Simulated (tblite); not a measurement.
## Run report: C₃H₆F, frequency calculation

System: C₃H₆F, multiplicity 2.
Method: GFN2-xTB harmonic vibrations, gas phase (tblite 0.8.0).

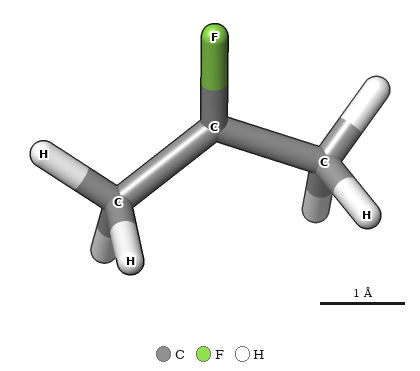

*The structure (stick view, seen at a tilt).*

Bond lengths as drawn: C–C 1.48 Å, C–F 1.36 Å and C–H 1.09 to 1.10 Å.

The input
```
{"job": {"kind": "ir", "xc": "GFN2-xTB", "basis": "xTB"}, "charge": 0, "multiplicity": 2}
C     -1.233463    -0.472554     0.159088
C     -0.067547     0.428525     0.031125
C      1.336539    -0.029024    -0.054595
F     -0.236937     1.668899     0.573250
H     -1.261081    -0.974291     1.135804
H     -1.194313    -1.242926    -0.608179
H     -2.154844     0.096856     0.053636
H      1.685121    -0.461495     0.892664
H      1.434330    -0.792843    -0.823261
H      1.986565     0.810298    -0.293450
```

The first line tells a small driver script what to run in tblite; the rest is the geometry in Å.

Launched with:
```bash
OMP_NUM_THREADS=1 python <driver script> task.json out
```

Log
```
mode    cm-1     km/mol
  1      82.6      0.01
  2     101.7      0.18
  3     242.9      2.73
  4     331.5      2.09
  5     409.0      8.03
  6     825.8     14.09
  7     959.6      0.08
  8     979.3      4.20
  9     986.9     12.81
 10    1057.0      7.47
 11    1249.8    163.36
 12    1298.7     71.24
 13    1384.6     16.26
 14    1396.4     13.71
 15    1449.6      0.92
 16    1458.4     13.58
 17    1460.2      0.43
 18    1467.0      2.76
 19    2867.5     13.62
 20    2874.1     45.12
 21    3023.3      3.71
 22    3025.5     19.49
 23    3034.5     17.47
 24    3036.3     25.37
ZPE 209.360  H(298)-E 227.062  G(298)-E 133.344 kJ/mol  S 314.33 J/(mol K)
```

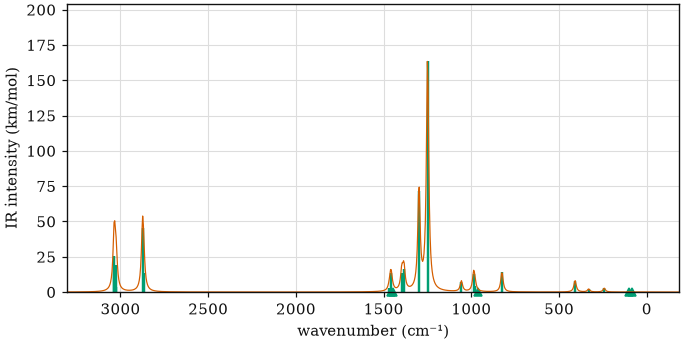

*Harmonic infrared spectrum, unscaled: sticks (degenerate modes added up, dark ones marked on the axis) with a Lorentzian envelope of 16 cm⁻¹ full width, scaled to the tallest stick.*

24 modes from 83 to 3036 cm⁻¹, none imaginary. The strongest line is at 1250 cm⁻¹ (163 km/mol).

Key numbers

- outcome: converged
- total energy: −384.8076 eV
- zero-point energy: 50.0380 kcal/mol
- hardware: 1 CPU thread, shared host
- peak memory: 0.3 GiB

Cost: the GFN2-xTB harmonic vibrations run behind this (10 atoms in its input) took 0.13 s of wall time on one thread of Arm Neoverse V2. The machine was shared with other jobs.
